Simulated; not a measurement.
# The germanene bilayer (AB) between two gates

How do the bands of the germanene bilayer (AB) follow a displacement field between two gates?

Calculated with an electronic-structure code; plane-wave DFT, PBE-D3(BJ), built-in PAW.

## Step 1: The structure

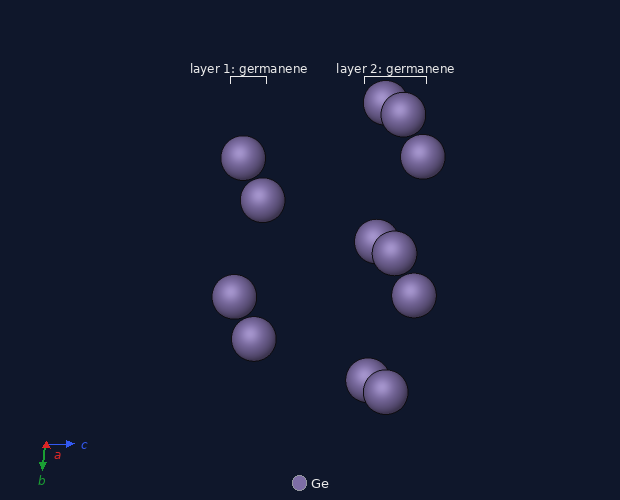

The cell as given, from the side, with the c axis across the page (germanium purple). 1×2×1 cells are drawn. Some periodic images of atoms are drawn too.

The cell holds 4 atoms: 4 Ge. Its edges and angles: a = 4.060 Å, b = 4.060 Å, c = 39.780 Å, α = 90.0°, β = 90.0°, γ = 120.0°. Regions: layer 1: germanene, 2 atoms (2 Ge); layer 2: germanene, 2 atoms (2 Ge). Vacuum lies along c.

## Step 2: Relaxation

The starting cell is a guess, so the in-plane lattice and the atoms are relaxed first, with the slab cut off from its images along the normal.

Contents of input.yaml:

```yaml
crystal:
  lattice:
    - [4.06, 0.0, 0.0]
    - [-2.03, 3.5160631394, 0.0]
    - [0.0, 0.0, 39.7800000008]
  atoms:
    - { symbol: Ge, position: [0.6666666667, 0.3333333333, 0.4449472096] }
    - { symbol: Ge, position: [0.3333333333, 0.6666666667, 0.4622926093] }
    - { symbol: Ge, position: [0.0, 0.0, 0.5377073907] }
    - { symbol: Ge, position: [0.6666666667, 0.3333333333, 0.5550527904] }
  periodic: [true, true, false]
kpoints:
  mp_grid: { grid: [12, 12, 1] }
hamiltonian:
  xc: pbe
  dispersion: d3bj
scf:
  occupations: { method: fermi_dirac, width: 0.05 }
  convergence: { dr2_threshold: 1.0e-09 }
relax:
  f_tol: 0.004
  max_steps: 90
  cell: {}
output:
  write_potential: true
  write_density: true
  volumetric_format: npy
```

Launch:

```sh
$ dft run input.yaml --threads 4 --pin off --max-ram 16384MiB --backend cpu --events-out ev --progress --plain --runs-dir out
```

Numbers of over 12 decimals in the logs are rounded to 6 here.

Output:

```text
Warning: relax.cell: scf.convergence.dr2_threshold = 1e-9 eV is looser than the 1.93438189612e-10 eV advised for a relaxation that steers and ends on the stress (1e-10 eV for each atom of the cell: 4, times the square of relax.cell.stress_2d_tol = 0.05 N/m over 14.4 Å (the atoms' height at the walk's start and 5 Å past either face), 3.477e-2 GPa, over a crystal's default 0.05). What an SCF threshold leaves in a stress goes as its square root, and in the free energy as the threshold itself, and one threshold admits the most on a small cell: [figures from the program's tests cut] Set scf.convergence.dr2_threshold to 1.93438189612e-10 eV or tighter. [rest of the remark cut]
Engine: dft, aarch64-unknown-linux-gnu
Pseudopotentials: kind: paw
Pseudopotential: Ge, paw, valence charge 14, recommended cutoff 420 eV (normal), Ge.paw
Functional definition: PBE
  parameter kappa = 0.804
  parameter beta = 0.066725
  exchange = pbe_x(kappa = kappa, mu = beta*pi^2/3)
  correlation = pbe_c(beta = beta)
Crystal: 4 atoms, lattice volume = 567.868 Å³
Basis set: ecut = 420 eV, 11089 PW (Γ), exchange–correlation on 60×60×540 points (8 copies of the dense FFT grid, shifted against one another)
Bands: 34, of which v1, the nominal top of the filled ones, is band 28 counted from 1 (27 counted from 0)
Symmetry: 12 space group operations
Space group: P-3m1 (ITA 164), of the structure as read, at distance tolerance 8.3e-5 Å
k-points: 19 of 144
Non-local potential: Ge, projectors of the file, l = 0: 2, l = 1: 2, l = 2: 3, l = 3: 1
PAW form: soft (Blöchl's): semilocal exchange-correlation on the pseudo side does not see the compensation charge
PAW one-centre angular grid: Ge, 590 points (default); XC on 64 Gauss nodes
Initial density: superposition of atomic densities (neutral atoms: chi_scale 0, normalization atom), corrected by the library's trained network
Initial wavefunctions: pseudopotential atomic-orbital guess
Functional: x = pbe(κ = 0.804, μ = 0.219515), c = pbe(β = 0.066725)
SCF iter   1: F=—  HF=-17178.957390 eV  |F-HF|=—  |Δ(HF+E_count)|=         —  Δρ=1.36e-3  dr2=1.64e-2  ethr=1.77e-3  ⟨swp⟩=10.1  Hψ=3200  notcnv=0
preconditioner: auto → LDOS  [insulator: Δε(μ)=0.294 eV  Ē_g=21.815 eV  σ=0.050 eV  W_gap=0.63  n_scr=64 (ndim 8)  ℏωp=11.7 eV  f_vac=0.790  D(μ)=0.41/eV (n_scr^D=4)  ε∞_Penn≈1.3  β→1.0]
SCF iter   2: F=—  HF=-17178.956946 eV  |F-HF|=—  |Δ(HF+E_count)|=   4.44e-4  Δρ=1.05e-3  dr2=2.43e-2  ethr=2.93e-5  ⟨swp⟩=3.1  Hψ=1644  notcnv=0  defer=14
SCF iter   3: F=—  HF=-17178.953585 eV  |F-HF|=—  |Δ(HF+E_count)|=   3.36e-3  Δρ=4.75e-4  dr2=8.51e-3  ethr=2.93e-5  ⟨swp⟩=3.9  Hψ=1456  notcnv=0  defer=14
SCF iter   4: F=—  HF=-17178.952265 eV  |F-HF|=—  |Δ(HF+E_count)|=   1.32e-3  Δρ=1.43e-4  dr2=4.26e-4  ethr=1.52e-5  ⟨swp⟩=2.0  Hψ=735  notcnv=0  defer=14
SCF iter   5: F=—  HF=-17178.952143 eV  |F-HF|=—  |Δ(HF+E_count)|=   1.22e-4  Δρ=3.74e-5  dr2=3.48e-5  ethr=7.61e-7  ⟨swp⟩=3.1  Hψ=1288  notcnv=0  defer=14
SCF iter   6: F=—  HF=-17178.952184 eV  |F-HF|=—  |Δ(HF+E_count)|=   4.11e-5  Δρ=7.58e-6  dr2=7.49e-7  ethr=6.22e-8  ⟨swp⟩=2.8  Hψ=1069  notcnv=0  defer=14
SCF iter   7: F=—  HF=-17178.952194 eV  |F-HF|=—  |Δ(HF+E_count)|=   9.12e-6  Δρ=1.95e-6  dr2=1.31e-8  ethr=1.34e-9  ⟨swp⟩=3.2  Hψ=1347  notcnv=0  defer=14
SCF iter   8: F=—  HF=-17178.952194 eV  |F-HF|=—  |Δ(HF+E_count)|=   5.74e-8  Δρ=6.36e-7  dr2=2.86e-9  ethr=2.34e-11  ⟨swp⟩=3.2  Hψ=1509  notcnv=0  defer=14
SCF iter   9: F=-17178.952194 eV  HF=-17178.952194 eV  |F-HF|=2.70e-9  |Δ(HF+E_count)|=   3.19e-9  Δρ=1.58e-7  dr2=9.58e-11  ethr=1.79e-12  ⟨swp⟩=10.1  Hψ=4224  notcnv=0
SCF 1 converged in 9 iterations: F = -17178.952194 eV  dr2 = 9.58e-11
  greatest PAW one-centre occupation: 0.998 electrons in one spin orbital (limit 2), on the Ge atom at site 3 (counted from 0), in its partial waves of l = 2
relax step   1: F+E_penalty+E_count = -17178.95219368 eV  Δ(F+E_penalty+E_count) = +0.000e0 eV  max|allowed force component| = 9.111e-2 eV/Å  Δτ_max = 0.0000 Å  P = -1.485 N/m  Ω = 567.868 Å³  fix = [c, alpha, beta]  reactions: c -0.000 N/m  (9 SCF iters, accepted)
Crystal: 4 atoms, lattice volume = 556.023 Å³
Basis set: ecut = 420 eV, 10921 PW (Γ), exchange–correlation on 60×60×540 points (8 copies of the dense FFT grid, shifted against one another)
Initial density: handed on by an earlier stage of this run
Initial wavefunctions: those handed on with the density
iter 1 solved again at ethr=3.19e-4 eV; its pass at ethr=3.10e-3 eV (dr2=1.79e-1 eV) is discarded
SCF iter   1: F=—  HF=-17178.984690 eV  |F-HF|=—  |Δ(HF+E_count)|=         —  Δρ=4.52e-3  dr2=1.81e-1  ethr=3.19e-4  ⟨swp⟩=1.9  Hψ=3943  notcnv=0
preconditioner: auto → LDOS  [insulator: Δε(μ)=0.280 eV  Ē_g=21.962 eV  σ=0.050 eV  W_gap=0.71  n_scr=52 (ndim 8)  ℏωp=11.8 eV  f_vac=0.797  D(μ)=0.47/eV (n_scr^D=4)  ε∞_Penn≈1.3  β→1.0]
SCF iter   2: F=—  HF=-17179.056470 eV  |F-HF|=—  |Δ(HF+E_count)|=   7.18e-2  Δρ=3.84e-3  dr2=5.23e-1  ethr=3.19e-4  ⟨swp⟩=4.9  Hψ=1680  notcnv=0  defer=4  recentre
SCF iter   3: F=—  HF=-17178.963589 eV  |F-HF|=—  |Δ(HF+E_count)|=   9.29e-2  Δρ=1.51e-3  dr2=1.65e-2  ethr=3.19e-4  ⟨swp⟩=5.7  Hψ=1673  notcnv=0  defer=10
SCF iter   4: F=—  HF=-17178.962908 eV  |F-HF|=—  |Δ(HF+E_count)|=   6.81e-4  Δρ=8.43e-5  dr2=5.04e-5  ethr=2.95e-5  ⟨swp⟩=3.0  Hψ=1111  notcnv=0  defer=12
SCF iter   5: F=—  HF=-17178.962917 eV  |F-HF|=—  |Δ(HF+E_count)|=   8.87e-6  Δρ=4.24e-5  dr2=1.45e-5  ethr=9.00e-8  ⟨swp⟩=3.4  Hψ=1654  notcnv=0  defer=12
SCF iter   6: F=—  HF=-17178.962914 eV  |F-HF|=—  |Δ(HF+E_count)|=   3.42e-6  Δρ=1.27e-5  dr2=1.95e-6  ethr=2.58e-8  ⟨swp⟩=2.0  Hψ=1185  notcnv=0  defer=12
SCF iter   7: F=—  HF=-17178.962922 eV  |F-HF|=—  |Δ(HF+E_count)|=   8.00e-6  Δρ=3.29e-6  dr2=1.41e-7  ethr=3.49e-9  ⟨swp⟩=3.5  Hψ=1377  notcnv=0  defer=12
SCF iter   8: F=—  HF=-17178.962922 eV  |F-HF|=—  |Δ(HF+E_count)|=   1.23e-7  Δρ=8.59e-7  dr2=2.73e-9  ethr=2.52e-10  ⟨swp⟩=3.3  Hψ=1330  notcnv=0  defer=12
SCF iter   9: F=-17178.962922 eV  HF=-17178.962922 eV  |F-HF|=2.90e-9  |Δ(HF+E_count)|=   9.54e-9  Δρ=1.42e-7  dr2=1.44e-10  ethr=1.79e-12  ⟨swp⟩=10.8  Hψ=4498  notcnv=0
SCF 2 converged in 9 iterations: F = -17178.962922 eV  dr2 = 1.44e-10
relax step   2: F+E_penalty+E_count = -17178.96292173 eV  Δ(F+E_penalty+E_count) = -1.073e-2 eV  max|allowed force component| = 9.548e-2 eV/Å  Δτ_max = 0.1942 Å  P = -0.097 N/m  Ω = 556.023 Å³  energy of the carried Pulay correction = +3.059e-4 eV  fix = [c, alpha, beta]  reactions: c -0.000 N/m  (9 SCF iters, accepted)
Crystal: 4 atoms, lattice volume = 545.811 Å³
[...]
SCF iter   3: F=—  HF=-17178.963661 eV  |F-HF|=—  |Δ(HF+E_count)|=   8.88e-2  Δρ=1.79e-3  dr2=4.04e-2  ethr=3.41e-4  ⟨swp⟩=5.7  Hψ=1689  notcnv=0
SCF iter   4: F=—  HF=-17178.959112 eV  |F-HF|=—  |Δ(HF+E_count)|=   4.55e-3  Δρ=1.86e-4  dr2=1.06e-4  ethr=7.22e-5  ⟨swp⟩=2.7  Hψ=949  notcnv=0  defer=11
SCF iter   5: F=—  HF=-17178.959076 eV  |F-HF|=—  |Δ(HF+E_count)|=   3.52e-5  Δρ=5.26e-5  dr2=3.64e-5  ethr=1.89e-7  ⟨swp⟩=3.3  Hψ=1354  notcnv=0  defer=11
SCF iter   6: F=—  HF=-17178.959110 eV  |F-HF|=—  |Δ(HF+E_count)|=   3.34e-5  Δρ=1.18e-5  dr2=1.08e-6  ethr=6.50e-8  ⟨swp⟩=2.7  Hψ=1192  notcnv=0  defer=11
SCF iter   7: F=—  HF=-17178.959117 eV  |F-HF|=—  |Δ(HF+E_count)|=   6.94e-6  Δρ=4.31e-6  dr2=1.23e-7  ethr=1.92e-9  ⟨swp⟩=3.1  Hψ=1414  notcnv=0  defer=11
SCF iter   8: F=—  HF=-17178.959117 eV  |F-HF|=—  |Δ(HF+E_count)|=   2.35e-7  Δρ=1.02e-6  dr2=5.24e-9  ethr=2.20e-10  ⟨swp⟩=3.9  Hψ=1379  notcnv=0  defer=11
SCF iter   9: F=—  HF=-17178.959117 eV  |F-HF|=—  |Δ(HF+E_count)|=   2.17e-8  Δρ=3.54e-7  dr2=1.06e-9  ethr=1.79e-12  ⟨swp⟩=10.6  Hψ=4461  notcnv=0
SCF iter  10: F=-17178.959117 eV  HF=-17178.959117 eV  |F-HF|=4.44e-10  |Δ(HF+E_count)|=   2.66e-9  Δρ=8.31e-8  dr2=2.41e-11  ethr=1.79e-12  ⟨swp⟩=8.5  Hψ=3699  notcnv=0
SCF 3 converged in 10 iterations: F = -17178.959117 eV  dr2 = 2.41e-11
relax step   3: F+E_penalty+E_count = -17178.95911692 eV  Δ(F+E_penalty+E_count) = +3.805e-3 eV  max|allowed force component| = 2.078e-1 eV/Å  Δτ_max = 0.1944 Å  P = +0.451 N/m  Ω = 545.811 Å³  energy of the carried Pulay correction = +5.749e-4 eV  fix = [c, alpha, beta]  (10 SCF iters, rejected (line search))
[...]
relax step   4: F+E_penalty+E_count = -17178.97699728 eV  Δ(F+E_penalty+E_count) = -1.408e-2 eV  max|allowed force component| = 5.097e-3 eV/Å  Δτ_max = 0.0934 Å  P = -0.145 N/m  Ω = 554.648 Å³  energy of the carried Pulay correction = +3.419e-4 eV  fix = [c, alpha, beta]  reactions: c -0.000 N/m  (8 SCF iters, accepted)
[...]
relax step   5: F+E_penalty+E_count = -17178.97419363 eV  Δ(F+E_penalty+E_count) = +2.804e-3 eV  max|allowed force component| = 6.176e-2 eV/Å  Δτ_max = 0.0088 Å  P = +0.707 N/m  Ω = 548.313 Å³  energy of the carried Pulay correction = +5.086e-4 eV  fix = [c, alpha, beta]  (7 SCF iters, rejected (line search))
[...]
relax step   6: F+E_penalty+E_count = -17178.97725153 eV  Δ(F+E_penalty+E_count) = -2.543e-4 eV  max|allowed force component| = 1.448e-3 eV/Å  Δτ_max = 0.0079 Å  P = +0.006 N/m  Ω = 553.266 Å³  energy of the carried Pulay correction = +3.781e-4 eV  fix = [c, alpha, beta]  reactions: c +0.000 N/m  (7 SCF iters, accepted)
Basis set: ecut = 420 eV, 10897 PW (Γ), exchange–correlation on 54×54×540 points (8 copies of the dense FFT grid, shifted against one another)
Initial wavefunctions: pseudopotential atomic-orbital guess (no wavefunctions were taken with the density)
iter 1 solved again at ethr=1.80e-7 eV; its pass at ethr=3.10e-3 eV (dr2=1.01e-4 eV) is discarded
SCF iter   1: F=—  HF=-17178.977044 eV  |F-HF|=—  |Δ(HF+E_count)|=         —  Δρ=6.24e-6  dr2=4.96e-8  ethr=1.80e-7  ⟨swp⟩=5.5  Hψ=5537  notcnv=0
eigensolver tolerance schedule: the retry pair's looser diagonalisation over-reported the residual by 2034.53 of it (diagonalisation noise at 0.13 of the residual, at the tolerance the schedule requests for it); recorded, not acted on — ethr = c·dr2/N_el stays at c = 1.0e-1
preconditioner: auto → LDOS  [insulator: Δε(μ)=0.268 eV  Ē_g=21.886 eV  σ=0.050 eV  W_gap=0.67  n_scr=52 (ndim 8)  ℏωp=11.8 eV  f_vac=0.790  D(μ)=0.46/eV (n_scr^D=4)  ε∞_Penn≈1.3  β→1.0]
SCF iter   2: F=—  HF=-17178.976886 eV  |F-HF|=—  |Δ(HF+E_count)|=   1.58e-4  Δρ=5.08e-6  dr2=6.30e-8  ethr=8.86e-11  ⟨swp⟩=4.3  Hψ=1853  notcnv=0
SCF iter   3: F=—  HF=-17178.976886 eV  |F-HF|=—  |Δ(HF+E_count)|=   1.05e-7  Δρ=1.36e-6  dr2=8.27e-9  ethr=8.86e-11  ⟨swp⟩=2.0  Hψ=1184  notcnv=0
SCF iter   4: F=-17178.976886 eV  HF=-17178.976886 eV  |F-HF|=1.20e-10  |Δ(HF+E_count)|=   1.09e-8  Δρ=2.27e-7  dr2=2.12e-10  ethr=1.79e-12  ⟨swp⟩=14.3  Hψ=5541  notcnv=0
SCF 7 converged in 4 iterations: F = -17178.976886 eV  dr2 = 2.12e-10
relax step   7: F+E_penalty+E_count = -17178.97688601 eV  Δ(F+E_penalty+E_count) = +3.655e-4 eV  max|allowed force component| = 1.437e-3 eV/Å  Δτ_max = 0.0000 Å  P = +0.006 N/m  Ω = 553.266 Å³  fix = [c, alpha, beta]  reactions: c +0.000 N/m  stress off target by 5.80e-3 N/m on what of the cell is left free  SCF on the basis re-selected at this cell (its energy is not comparable with the rows above)  (4 SCF iters)
basis re-selected at this cell: Δ(F+E_penalty+E_count) = +3.655e-4 eV, ΔP = +0.000 N/m vs the last step (what re-selecting the basis moved, of the pressure what is left beyond the Pulay correction that the steps carried, after the strain that the cell walked since its last selection, with what the two solves' SCF thresholds leave and, on support functions, any second-order correction that the steps lacked; it is no measure of the basis error at this ecutwfc). The dense FFT grid was sized anew with the basis: this SCF ran on 27×27×270 points, the steps before it on 30×30×270, so part of this shift can come from that change (see relax.cell in the input reference). [rest of the remark cut]
SCF converged after 4 iterations
Free energy (F): -17178.976886 eV
Harris-Foulkes:  -17178.976886 eV  (|F-HF|=1.20e-10)
Internal energy: -17178.972599 eV  (E = F + TS)
E sigma→0 (E₀):  -17178.974743 eV
Entropy (-TS):   -0.004287 eV (-1.072 meV/atom)
Fermi energy:    -4.604310 eV
--- Per-component energies (eV) ---
  E_band       = -1303.705216
  E_kinetic    = 441.014343
  E_local      = -169304.651480  (includes V_loc(G=0)·N_el)
  E_nonlocal   = 1668.441374
  E_hartree    = 83693.310291
  E_xc         = -299.716346
  E_vxc        = -254.595669  (∫ρ·V_xc dr)
  E_paw        = -8073.309224  (= ΣΔE_a)
  E_vpaw       = -1240.534924  (= ΣTr[D̂ρ^β])
  E_aug_tail   = 0.001244  (compensation charges beyond the density's cutoff)
  E_ewald      = 74696.887994
  E_disp       = -0.950796  (pairwise vdW)
  E_smearing   = -0.004287  (= −TS)
  E_closure    = 0.000000  (closes the sum)
  Σ components = -17178.976886   (vs F -17178.976886, Δ=0.00e0)
--- Forces (eV/Å), atoms counted from 1 ---
  atom   1  Ge     0.00000000    -0.00000000     0.00070356
  atom   2  Ge     0.00000000     0.00000000    -0.00143663
  atom   3  Ge     0.00000000     0.00000000     0.00143663
  atom   4  Ge     0.00000000     0.00000000    -0.00070356
  max |Σ_I F_I| component: 4.63e-18 eV/Å
--- 2D stress c σ (N/m, compression-positive) ---
        0.005800      -0.000000      -0.000000
        0.000000       0.005800      -0.000000
       -0.000000      -0.000000       0.000000
  P = ½ c Tr σ = 0.0058 N/m
--- Band table (eV; the first three rows and the last of 19) ---
  k-point 0: bands = [... 24 lower, -4.8664, -4.8664, -4.8275, -4.8275, -3.9101, -3.4671, -2.4179, -0.9348, ... 2 higher]
  k-point 1: bands = [... 24 lower, -5.8745, -5.4037, -5.1143, -4.9059, -3.0171, -2.7408, -2.3969, -1.2528, ... 2 higher]
  k-point 2: bands = [... 24 lower, -6.9976, -5.7902, -5.5507, -5.2190, -2.7178, -2.4199, -2.1169, -1.0567, ... 2 higher]
  k-point 18: bands = [... 24 lower, -8.2812, -8.2812, -5.1993, -4.6410, -4.6410, -3.9760, 0.2674, 0.2674, ... 2 higher]
  the weakly bound empty levels are not read free of the cell's end (no_gap_told)
--- Relaxed structure (6 steps of the walk, 4 accepted, 1 SCFs on fresh bases) ---
  F+E_penalty+E_count = -17178.97688601 eV   max|allowed force component| = 1.437e-3 eV/Å   (the final SCF, on the basis selected at the relaxed cell)
  cell:  # Å, volume = 553.2659 Å³
    - [4.007460, 0, 0]
    - [-2.003730, 3.470563, 0]
    - [0, 0, 39.7800000008]
  atoms:
    - { symbol: Ge, position: [0.666667, 0.333333, 0.446147] }
    - { symbol: Ge, position: [0.333333, 0.666667, 0.464657] }
    - { symbol: Ge, position: [3.1701609650535436e-18, 1.387778780943004e-17, 0.535343] }
    - { symbol: Ge, position: [0.666667, 0.333333, 0.553853] }
```

Elapsed: 43 s, on 4 threads of Arm Neoverse V1, shared host; peak memory 1 GiB.

Relaxation path:

| step | energy less that of the first step (eV) | largest force component (eV/Å) | volume (Å³) |
| --- | --- | --- | --- |
| 1 | 0.0000 | 0.0911 | 567.87 |
| 2 | -0.0107 | 0.0955 | 556.02 |
| 3 | -0.0069 | 0.2078 | 545.81 |
| 4 | -0.0248 | 0.0051 | 554.65 |
| 5 | -0.0220 | 0.0618 | 548.31 |
| 6 | -0.0251 | 0.0014 | 553.27 |
| 7* | -0.0247 | 0.0014 | 553.27 |

Relaxation steps marked * repeat the geometry before them on a plane-wave basis chosen anew for their cell, so energy and pressure can jump there. Relaxation steps 3, 5 were tried and not accepted.

The run keeps the 12 symmetry operations that it works with, so distortions that break them were not tested.

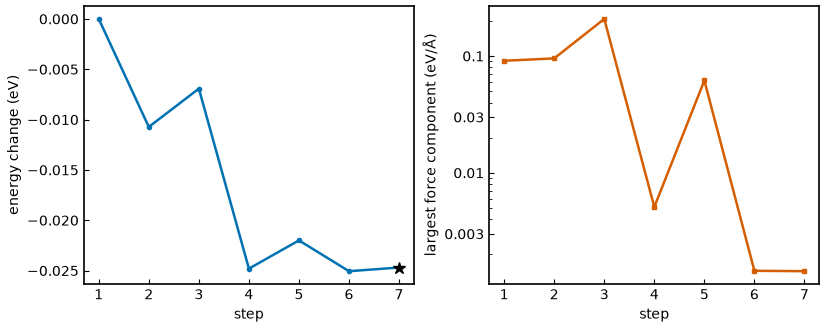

Energy and largest force along the relaxation. Stars mark steps on a basis chosen anew.

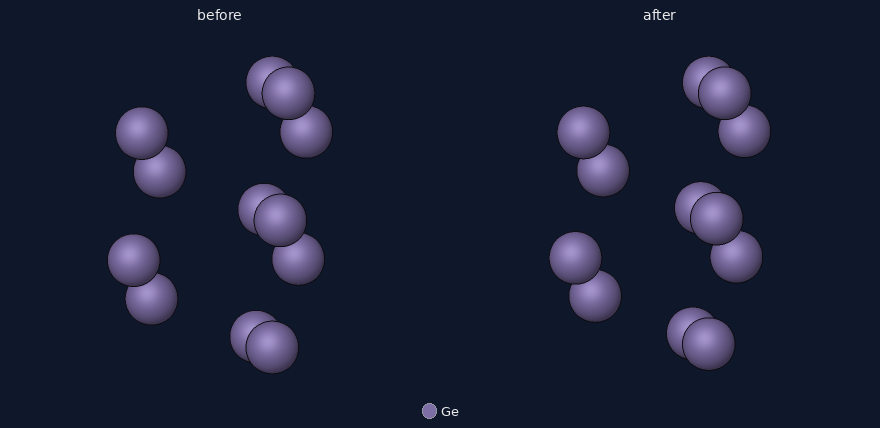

The structure before and after the relaxation, drawn at the same scale.

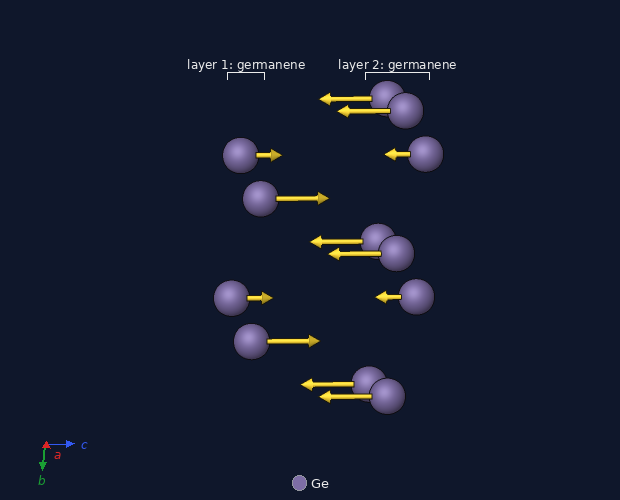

Displacements in the relaxation, exaggerated, measured against the changing cell; the longest in the cell stands for 0.09 Å. 1×2×1 cells are drawn. Some periodic images of atoms are drawn too.

| cell as run | before | after | change |
| --- | --- | --- | --- |
| a (Å) | 4.060 | 4.007 | -1.3 % |
| b (Å) | 4.060 | 4.007 | -1.3 % |

The atoms that moved most (Å, along periodic axes as changes of fractional coordinates times the final cell, across vacuum about the mean position):

| atom | dx | dy | dz | length |
| --- | --- | --- | --- | --- |
| Ge3 | 0.000 | 0.000 | -0.094 | 0.094 |
| Ge2 | 0.000 | 0.000 | 0.094 | 0.094 |
| Ge1 | 0.000 | 0.000 | 0.048 | 0.048 |
| Ge4 | 0.000 | 0.000 | -0.048 | 0.048 |

This step gave:

* energy at zero smearing: -17178.9747 eV

The lattice constant a goes from 4.060 to 4.007 Å.

(Part 1 of 3 ends here.)

[Logs are printed without paths, hosts, clocks, repeated set-up lines and the standing remarks that a program may print on its own settings, such as how far it seeks lower states.]

[Hosts, paths, dates, database ids (printed as entryN), source tags and the programs' standing remarks are cut or masked in the printed files.]

[Maps of the electrostatic potential energy from the program leave out the sawtooth potential of an applied field or a dipole correction, so their vacuum need not be flat; planar profiles and work functions include it.]
